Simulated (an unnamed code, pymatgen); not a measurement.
## An unknown phase: cell and symmetry from its lines

A single-phase powder gives the lines below with neutrons of λ = 1.594 Å (absorption by Ir left out). It contains Ir, Os and Sn.

Calculated pattern (pymatgen): kinematic powder neutron diffraction, constant wavelength, bound coherent scattering lengths of natural elements, Lorentz factor 1/(sin² θ cos θ), nuclear scattering alone, no thermal factor. Listed are lines of intensity 1 or more between 5° and 90°.

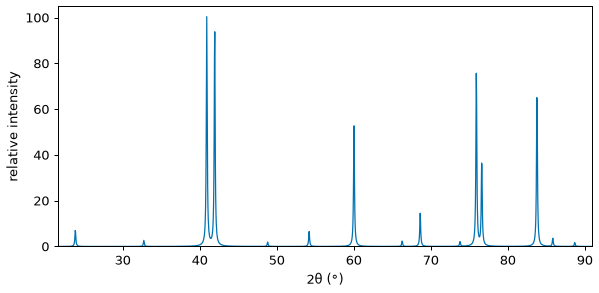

```
2θ (°)      I
23.851    7.1
32.744    2.6
40.914  100.0
41.944   95.8
48.822    1.9
54.205    6.5
60.034   52.8
66.285    2.4
68.630   14.6
73.800    2.1
75.919   76.7
76.621   38.0
83.789   69.0
85.843    3.6
88.695    1.7
```

Q: What are the crystal system, the lattice parameters and the possible space groups?

A cell with hexagonal axes accounts for every line: 1/d² = 4(h² + hk + k²)/(3a²) + l²/c². Least squares over the listed lines gives 4/(3a²) = 0.067223 and 1/c² = 0.125079 Å⁻².

```
2θ (°)  1/d² obs  hkl  1/d² calc
23.851   0.06722  100    0.06722
32.744   0.12508  001    0.12508
40.914   0.19230  101    0.19230
41.944   0.20167  110    0.20167
48.822   0.26889  200    0.26889
54.205   0.32675  111    0.32675
60.034   0.39398  201    0.39397
66.285   0.47056  210    0.47056
68.630   0.50032  002    0.50032
73.800   0.56754  102    0.56754
75.919   0.59564  211    0.59564
76.621   0.60500  300    0.60501
83.789   0.70198  112    0.70199
85.843   0.73008  301    0.73008
88.695   0.76922  202    0.76921
```

Cell: a = 4.4536 Å, c = 2.8275 Å; volume 48.6 Å³.

In the true structure no condition holds for general hkl: the lattice is primitive. The space group sets no further condition on zones or rows. Absences alone leave P3, P-3, P312, P321, P3m1, P31m, P-31m, P-3m1, P6, P-6, P6/m, P622, P6mm, P-6m2, P-62m and P6/mmm; intensities must choose among them.

The lines alone don't give the cell's content. In the model, 1 formula unit of SnIrOs fills the cell, 16.2 Å³ a site, density 17.13 g/cm³.

Structure used (SnIrOs, P-6m2 (no. 187)):

```
site  atom    x    y    z
  1e    Ir  2/3  1/3    0
  1b    Os    0    0  1/2
  1d    Sn  1/3  2/3  1/2
```

A made-up structure: cell and coordinates come from a PBEsol relaxation of a made-up starting structure.

Run times and hardware (SnIrOs), all on 4 threads of Arm Neoverse V2, shared host:

| program | run | level | atoms | k-mesh | cutoff | wall time |
| --- | --- | --- | --- | --- | --- | --- |
| pymatgen | neutron powder pattern | – | – | – | – | 1.2 s |
| unnamed code | cell relaxation | PBEsol | 3 | 8×8×7 | 420 eV | 17 s |

[Logs are printed without paths, hosts, clocks, repeated set-up lines and the standing remarks that a program may print on its own settings, such as how far it seeks lower states.]

[A formula made up here can match a known compound.]
